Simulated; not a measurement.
# Calculations on C₂H₁₁NSi₂

## 1. Relaxation

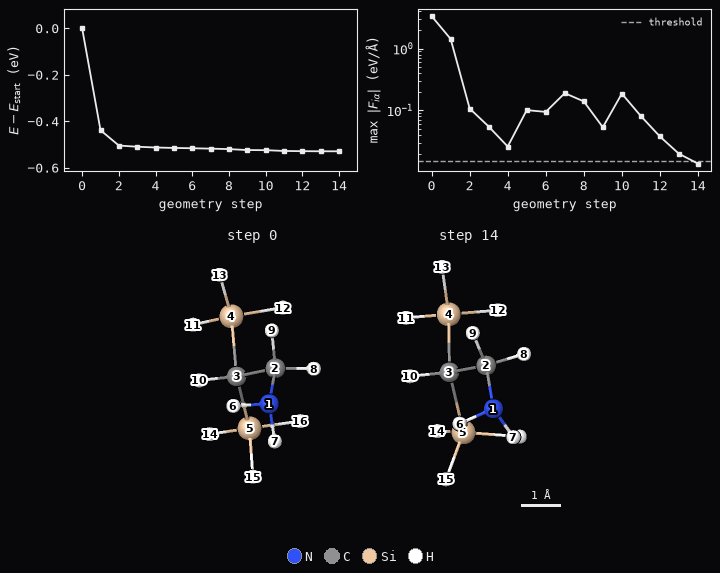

First and last geometry of a relaxation of C2H11NSi2, with the history of the run. The picture is a ball-and-stick view, seen from a free direction.

The run was meant to prepare an end point of a later path (inversion) calculation, from a guessed geometry; whether the relaxed structure still is that end point isn't judged here.

Theory: RKS PBE0-D4/def2-SVP.

The input:
```yaml
crystal:
  periodic: [false, false, false]
  atoms:
    - { symbol: "N", position_ang: [0.362, 2.2016, 0.7694] }
    - { symbol: C, position_ang: [0.4912, 0.8114, 0.9767] }
    - { symbol: C, position_ang: [0.2159, -0.0086, -0.3071] }
    - { symbol: Si, position_ang: [0.9453, -1.7795, -0.1512] }
    - { symbol: Si, position_ang: [-1.5435, -0.2779, -0.7913] }
    - { symbol: H, position_ang: [0.9231, 2.5846, 0.0055] }
    - { symbol: H, position_ang: [-0.6131, 2.4552, 0.4658] }
    - { symbol: H, position_ang: [-0.1183, 0.5154, 1.7953] }
    - { symbol: H, position_ang: [1.529, 0.6922, 1.3708] }
    - { symbol: H, position_ang: [0.7833, 0.45, -1.1119] }
    - { symbol: H, position_ang: [0.6962, -2.5294, -1.404] }
    - { symbol: H, position_ang: [0.2015, -2.5015, 0.9705] }
    - { symbol: H, position_ang: [2.2727, -1.7351, 0.15] }
    - { symbol: H, position_ang: [-1.6919, -1.0004, -2.0375] }
    - { symbol: H, position_ang: [-2.1835, 1.0413, -0.9686] }
    - { symbol: H, position_ang: [-2.2929, -0.9418, 0.312] }
basis:
  gaussian: { orbitals: def2-SVP }
hamiltonian:
  xc: pbe0
  dispersion: d4
relax:
  f_tol: 0.015
  max_steps: 40
```

Command:
```bash
dft run input.yaml --threads 2 --pin off --max-ram 3072MiB --backend cpu --events-out ev --progress --plain --runs-dir out
```

Q: What do the curves and the structures tell?

A: It converged. The largest move after the best rigid fit is that of H16, 0.73 Å. By element the largest moves are H 0.73 Å, N 0.29 Å, Si 0.23 Å, C 0.16 Å. Near-neighbour distances that change, for instance: Si4–H13 1.362 → 1.497 Å, Si5–H14 1.448 → 1.496 Å, C3–Si5 1.845 → 1.892 Å, C2–H8 1.063 → 1.104 Å. Bond angles that change, for instance: Si4–C3–Si5 104.4° → 111.3°, H6–N1–H7 101.7° → 107.4°, C2–C3–Si5 117.7° → 112.2°. Among other motions, groups turn about C2–C3 by about 20°. After 14 geometry steps the energy has fallen by 0.529 eV. Largest force component: 3.4 eV/Å at the start, 0.014 eV/Å at the end. Cost: 100 s on 2 threads of Intel(R) Xeon(R) Platinum 8488C (Sapphire Rapids), on a shared host, peak memory 0.36 GiB.

## 2. Relaxation

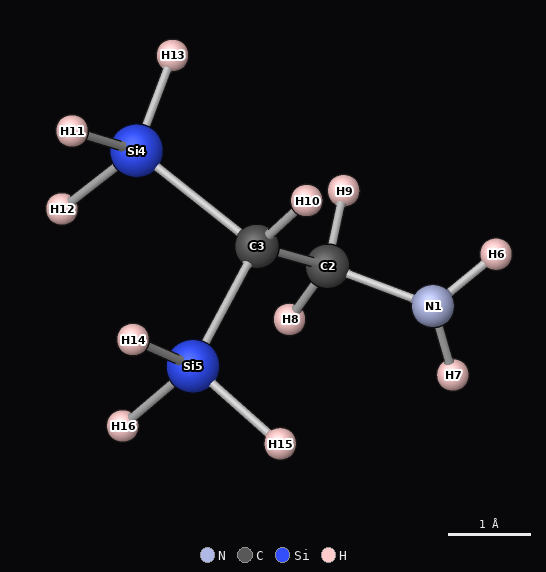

Starting structure of C2H11NSi2. Style: ball-and-stick. Shown at a tilt.

The run was meant to prepare an end point of a later path (inversion) calculation, from a guessed geometry; whether the relaxed structure still is that end point isn't judged here.

Method: RKS PBE0-D4/def2-SVP.

The input:
```yaml
crystal:
  periodic: [false, false, false]
  atoms:
    - { symbol: "N", position_ang: [0.362, 2.2016, 0.7694] }
    - { symbol: C, position_ang: [0.4912, 0.8114, 0.9767] }
    - { symbol: C, position_ang: [0.2159, -0.0086, -0.3071] }
    - { symbol: Si, position_ang: [0.9453, -1.7795, -0.1512] }
    - { symbol: Si, position_ang: [-1.5435, -0.2779, -0.7913] }
    - { symbol: H, position_ang: [1.22708, 2.73953, 0.85504] }
    - { symbol: H, position_ang: [-0.2395, 2.64561, 1.50991] }
    - { symbol: H, position_ang: [-0.1183, 0.5154, 1.7953] }
    - { symbol: H, position_ang: [1.529, 0.6922, 1.3708] }
    - { symbol: H, position_ang: [0.7833, 0.45, -1.1119] }
    - { symbol: H, position_ang: [0.6962, -2.5294, -1.404] }
    - { symbol: H, position_ang: [0.2015, -2.5015, 0.9705] }
    - { symbol: H, position_ang: [2.2727, -1.7351, 0.15] }
    - { symbol: H, position_ang: [-1.6919, -1.0004, -2.0375] }
    - { symbol: H, position_ang: [-2.1835, 1.0413, -0.9686] }
    - { symbol: H, position_ang: [-2.2929, -0.9418, 0.312] }
basis:
  gaussian: { orbitals: def2-SVP }
hamiltonian:
  xc: pbe0
  dispersion: d4
relax:
  f_tol: 0.015
  max_steps: 40
output:
  orbitals: {}
```

Run as
```bash
dft run input.yaml --threads 2 --pin off --max-ram 3072MiB --backend cpu --events-out ev --progress --plain --runs-dir out
```

Predict the outcome.

The energy falls by 72.2 kJ/mol in 12 accepted moves (14 points after the start). The largest force component goes from 3.4 to 0.0056 eV/Å. The line search rejected the trial steps at points 9, 10 of the run, counted from 0. The atom that moves furthest after the best rigid fit is H6 (1.13 Å). Largest moves by element: H 1.13 Å, N 0.57 Å, Si 0.32 Å, C 0.16 Å. Among the contacts that change: Si4–H13 1.362 → 1.499 Å, C3–Si5 1.845 → 1.902 Å, Si5–H14 1.448 → 1.502 Å, C2–H8 1.063 → 1.104 Å. Among the angles between lasting bonds that change: N1–C2–H9 104.0° → 114.4°, C2–C3–Si5 117.7° → 109.2°, Si4–C3–Si5 104.4° → 112.1°. Among other motions, groups turn about N1–C2 by about 45°, C2–C3 by about 25°, C3–Si5 by about 20°. Cost: 98 s on 2 threads of Intel(R) Xeon(R) Platinum 8488C (Sapphire Rapids), on a shared host, peak memory 0.36 GiB.

The structure at the end:

```xyz
16

N    -0.1371    1.9854    0.9528
C     0.6042    0.7398    1.0050
C     0.3549   -0.0707   -0.2701
Si    0.9605   -1.8527   -0.1499
Si   -1.4898    0.0291   -0.7223
H     0.2685    2.6229    0.2699
H    -0.1354    2.4654    1.8496
H     0.2280    0.1701    1.8732
H     1.6956    0.8620    1.1705
H     0.9070    0.3826   -1.1167
H     0.9152   -2.5163   -1.4873
H     0.1050   -2.6260    0.8048
H     2.3701   -1.8976    0.3570
H    -1.7939   -1.0886   -1.6783
H    -1.8661    1.2974   -1.4132
H    -2.3319   -0.1801    0.4933
```

The end point in the same view:

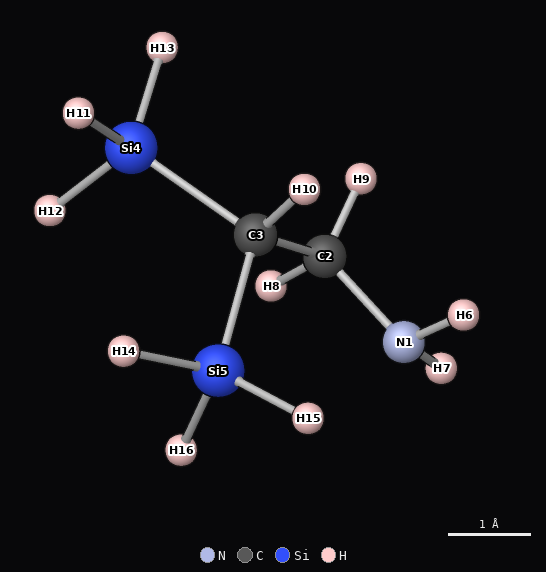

## 3. Path

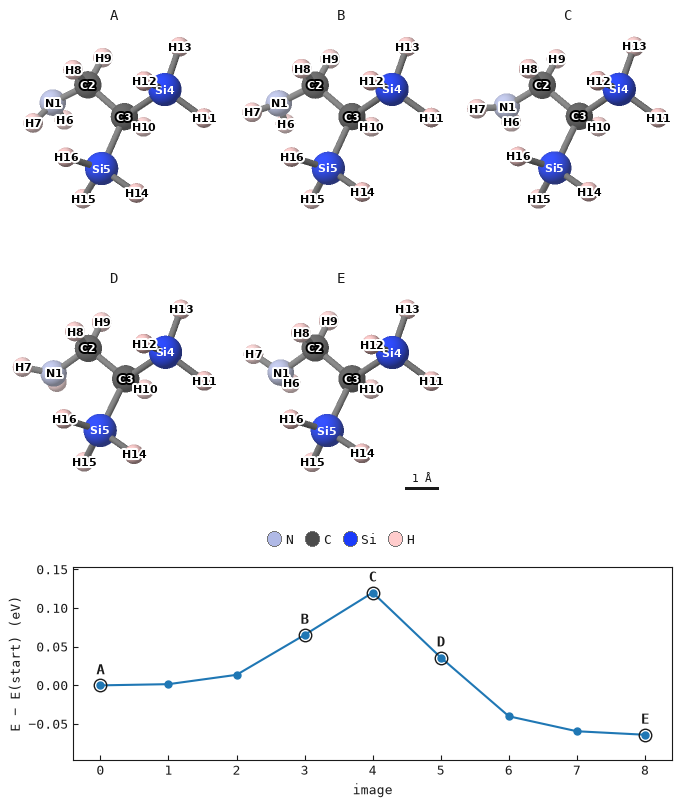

A search for the minimum-energy path of C2H11NSi2 by the nudged elastic band. Images are numbered from 0 (start) to 8 (end). Frames A to E are images 0, 3, 4, 5, 8. A ball-and-stick model, seen at a tilt.

The calculation used RKS PBE0-D4/def2-SVP. Run with 7 movable images; climbing image; force threshold 0.05 eV/Å; iteration limit 23; starting path through a guess of the saddle point.

Q: Read off the barrier and say what moves.

A: The motion is an umbrella inversion at N1. No bond forms or breaks between the ends. Bond angles that change up to the highest image, for instance: H6–N1–H7 107.4° → 117.4°, C2–N1–H7 112.0° → 121.6°. Forward barrier 0.120 eV, backward barrier 0.184 eV, with image 4 at the top; the reaction energy is −0.064 eV. The band is converged. At the top, the vibrational analysis gives one imaginary mode (597i cm⁻¹), as a transition state must have.

Cost: 9.1 min on 2 threads of Intel(R) Xeon(R) Platinum 8488C (Sapphire Rapids), with other jobs on the host, peak memory 0.36 GiB.
